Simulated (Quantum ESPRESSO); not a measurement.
# MoSeS and WSeS: how the bands change down the column

MoSeS and WSeS in single layers of one structure, both computed with PBE in Quantum ESPRESSO. They differ in one element alone, Mo and W, which stand in one column of the periodic table. Each panel has its zero at its own valence-band top.

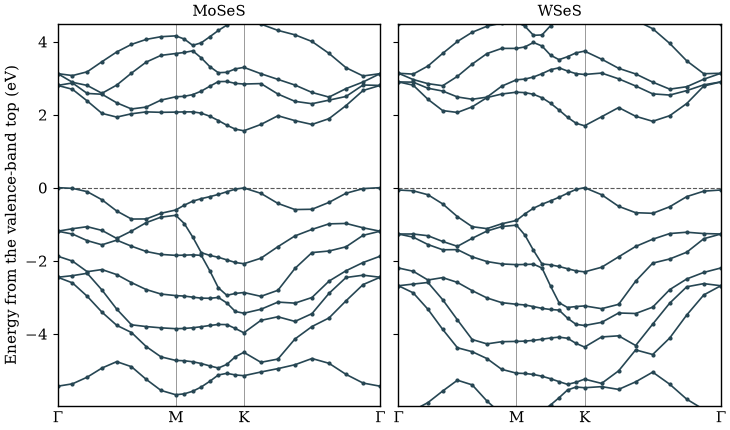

```
compound  a (Å)  gap on the path (eV)           kind  valence top  conduction bottom
   MoSeS   3.25                  1.56  nearly direct            Γ                  K
    WSeS   3.25                  1.69         direct            K                  K
```

From MoSeS to WSeS the gap rises, from 1.56 to 1.69 eV. MoSeS is nearly direct and WSeS is direct. Spin–orbit coupling is left out, which matters most for the heaviest of them.

Measured cost of this study's runs, whether or not they are used above (Quantum ESPRESSO's pw.x, PBE, 3 atoms, cutoff 78 Ry), on shared hosts:

| run | formula | k-mesh | hardware | wall time |
| --- | --- | --- | --- | --- |
| SCF | MoSeS | 12×12×1 | 4 MPI ranks of Arm Neoverse V2 | 22 s |
| bands at fixed density | MoSeS | – | 4 MPI ranks of Arm Neoverse V2 | 9.5 s |
| SCF | WSeS | 12×12×1 | 4 MPI ranks of Arm Neoverse V1 | 34 s |
| bands at fixed density | WSeS | – | 4 MPI ranks of Arm Neoverse V1 | 13 s |

Each time is that of one step. Some steps read the files of earlier runs, which need not all be listed here.

[This study's Quantum ESPRESSO runs used version 7.5.]
